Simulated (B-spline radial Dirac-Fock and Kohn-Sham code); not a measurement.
Neutral Pa. Method: Dirac partial waves in the static Dirac–Fock field with Furness–McCarthy exchange, no polarisation or absorption (computed with a B-spline radial code).

Predict the main features of the following plot. Differential cross section for elastic electron scattering against angle at 52.6 eV, 667 eV and 911 eV, computed at the marked angles.

At 52.6 eV the cross section is 196 bohr²/sr at 5°, 0.15 at 90° and 11 at 175°, with minima near 65°, 95° and 145°; the integral is 59.3 bohr². At 667 eV the cross section is 152 bohr²/sr at 5°, 0.49 at 90° and 0.95 at 175°, with minima near 40°, 70°, 110° and 155°; the integral is 19.3 bohr². At 911 eV the cross section is 138 bohr²/sr at 5°, 0.25 at 90° and 1.1 at 175°, with minima near 65°, 105° and 150°; the integral is 16.7 bohr². The model is rough under about 200 eV.

The computed plot:

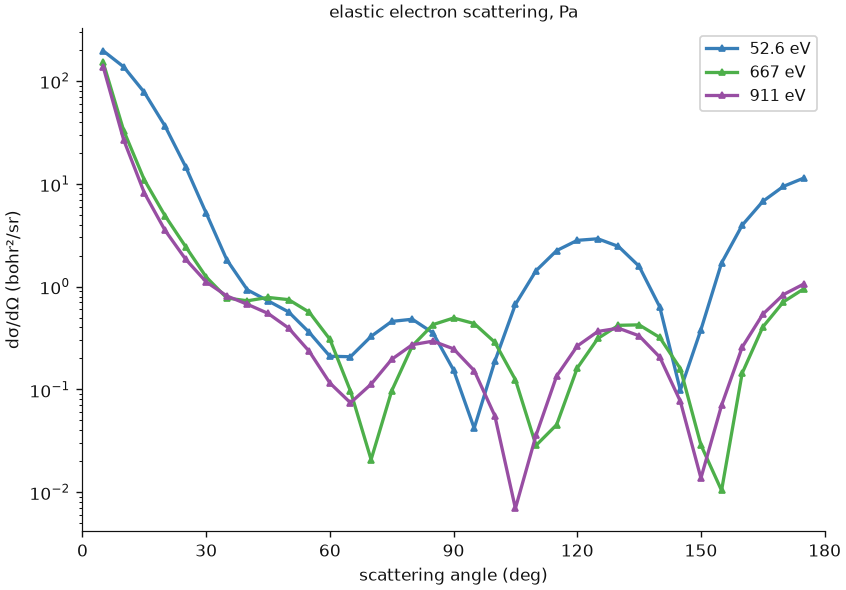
